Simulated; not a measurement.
# Pair distribution of amorphous TiO₁.₉₂

Amorphous TiO₁.₉₂ at 3.40 g/cm³. 70 atoms were held at 3200 K for 0.7 ps with the machine-learned potential MACE-MP-0b2 and cooled to 300 K within 2.7 ps, a quench that leaves the atoms little time to order. After that cell and atoms were relaxed with PBE, which took the density from 3.63 to 3.40 g/cm³. g(r) compares the number of pairs at each distance with that of a uniform spread of atoms; distances are smeared by 0.07 Å.

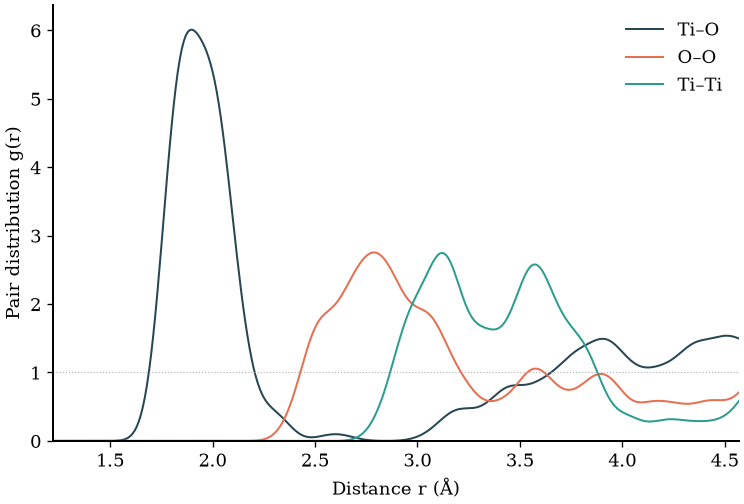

The Ti–O bonds average 1.98 Å, with a spread of 0.15 Å. Any cutoff between 2.65 and 3.05 Å counts the same neighbours: 5.42 for each Ti atom on average. The curves end at 4.6 Å, half the width of the periodic box.

Unless a measurement is named, the values are calculated.

Run time: 5.3 min on 4 threads of Intel Xeon 6975P-C (Granite Rapids), shared host (cell relaxation, PBE, Ti12O23, 70 atoms, k-mesh 1×1×1, cutoff 420 eV).
